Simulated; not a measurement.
Run report: Ga4P4H, single-point calculation (part 1 of 3)

System: Ga4P4H (slab, 9 atoms in the cell).
Method: DFT, PBE, dispersion d3bj, plane waves, PAW, PAW set soft_1, Ueff = -5 eV on Ga p, spin-polarised.

Some settings of this run were made unusual or wrong on purpose. Figures and captions count atoms from 1; the log counts them from 0 in places.

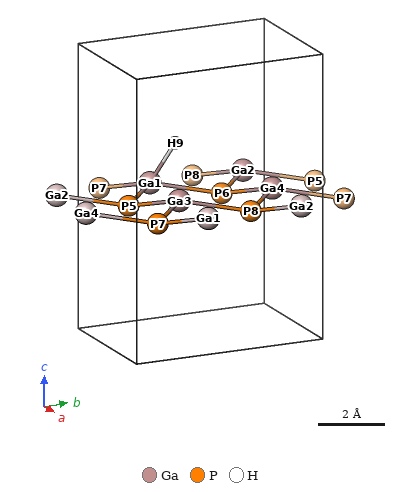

Figure 1. The structure as given in the input (ball-and-stick view of the cell of the calculation, with the vacuum cut short, seen slightly off an axis; neighbours outside the cell are drawn fainter; atoms are numbered from 1 in the order of the input).

## Input
```yaml
crystal:
  lattice:
    - [7.762415894, 0.0, 0.0]
    - [-3.881207947, 6.7224493589, 0.0]
    - [0.0, 0.0, 15.8968055074]
  atoms:
    - { symbol: Ga, position: [0.1666666667, 0.3333333334, 0.2765842172] }
    - { symbol: Ga, position: [0.1666666667, 0.8333333334, 0.2765842172] }
    - { symbol: Ga, position: [0.6666666667, 0.3333333334, 0.2765842172] }
    - { symbol: Ga, position: [0.6666666667, 0.8333333333, 0.2765842172] }
    - { symbol: P, position: [0.3333333333, 0.1666666667, 0.251622881] }
    - { symbol: P, position: [0.3333333333, 0.6666666666, 0.251622881] }
    - { symbol: P, position: [0.8333333333, 0.1666666667, 0.251622881] }
    - { symbol: P, position: [0.8333333333, 0.6666666666, 0.251622881] }
    - { symbol: H, position: [0.3333333333, 0.4166666666, 0.3612197175], spin: 1.0 }
basis:
  ecutwfc: 420
kpoints:
  mp_grid: { grid: [6, 6, 1] }
hamiltonian:
  xc: pbe
  pseudopotentials: { kind: paw, paw: { folder: soft_1 } }
  dispersion: d3bj
  hubbard: { sites: [{ species: Ga, l: p, u_eff: -5.0 }] }
scf:
  occupations: { method: gaussian, width: 0.05 }
  max_iter: 100
output:
  forces: true
  eigenvalues: true
magnetization:
  spin_polarized: true
efield:
  axis: 3
  dipole_correction: true
  ramp_width: 0.04
```

Machine: 2 threads of Arm Neoverse V1, 24 GiB of memory available, shared host.

Run as:
```bash
dft run input.yaml --threads 2 --pin off --max-ram 6144MiB --backend cpu --events-out ev --progress --plain --runs-dir out
```

## The program's output
```
Ga: projections on atomic orbitals take those of the free atom [Ar] 3d10 4s2 4p1, of charge +0.00 (hamiltonian.pseudopotentials.projection_atoms); the dataset's partial waves leave at most 1.0e-6 of an orbital's norm unspanned inside its sphere
P: projections on atomic orbitals take those of the free atom [Ne] 3s2 3p3, of charge +0.00 (hamiltonian.pseudopotentials.projection_atoms); the dataset's partial waves leave at most 5.9e-8 of an orbital's norm unspanned inside its sphere
H: projections on atomic orbitals take those of the free atom 1s1, of charge +0.00 (hamiltonian.pseudopotentials.projection_atoms); the dataset's partial waves leave at most 1.0e-11 of an orbital's norm unspanned inside its sphere
Engine: dft, aarch64-unknown-linux-gnu
Pseudopotentials: kind: paw
Pseudopotential: Ga, paw, valence charge 13, recommended cutoff 420 eV (normal), [file]
Pseudopotential: P, paw, valence charge 5, recommended cutoff 420 eV (normal), [file]
Pseudopotential: H, paw, valence charge 1, recommended cutoff 420 eV (normal), [file]
Functional definition: PBE
  parameter kappa = 0.804
  parameter beta = 0.06672455060314922
  exchange = pbe_x(kappa = kappa, mu = beta*pi^2/3)
  correlation = pbe_c(beta = beta)
Crystal: 9 atoms, lattice volume = 829.534 Å³
Basis set: ecut = 420 eV, 16223 PW (Γ), exchange–correlation on 108×108×216 points (8 copies of the dense FFT grid, shifted against one another)
Bands: 46, of which v1, the nominal top of the filled ones, is band 37 counted from 1 (36 counted from 0)
Symmetry: 2 space group operations
k-points: 13 of 36 (time reversal used)
Non-local potential: Ga, projectors of the file, l = 0: 2, l = 1: 2, l = 2: 3, l = 3: 1
Non-local potential: P, projectors of the file, l = 0: 2, l = 1: 2, l = 2: 1
Non-local potential: H, projectors of the file, l = 0: 2, l = 1: 1
PAW form: soft (Blöchl's): semilocal exchange-correlation on the pseudo side does not see the compensation charge
PAW one-centre angular grid: Ga, 590 points (default); XC on 64 Gauss nodes
PAW one-centre angular grid: P, 110 points (default); XC on 64 Gauss nodes
PAW one-centre angular grid: H, 110 points (default); XC on 64 Gauss nodes
Initial density: superposition of atomic densities (neutral atoms: chi_scale 0, normalization atom)
Starting moments: Σ|m| = 1 μB on 1 of 9 sites
Initial wavefunctions: pseudopotential atomic-orbital guess
Functional: x = pbe(κ = 0.804, μ = 0.2195149727645171), c = pbe(β = 0.06672455060314922)
```

The run behind this (9 atoms in its input) took 2.2 min on 2 threads of Arm Neoverse V1. The machine was shared, and the program was a development build.
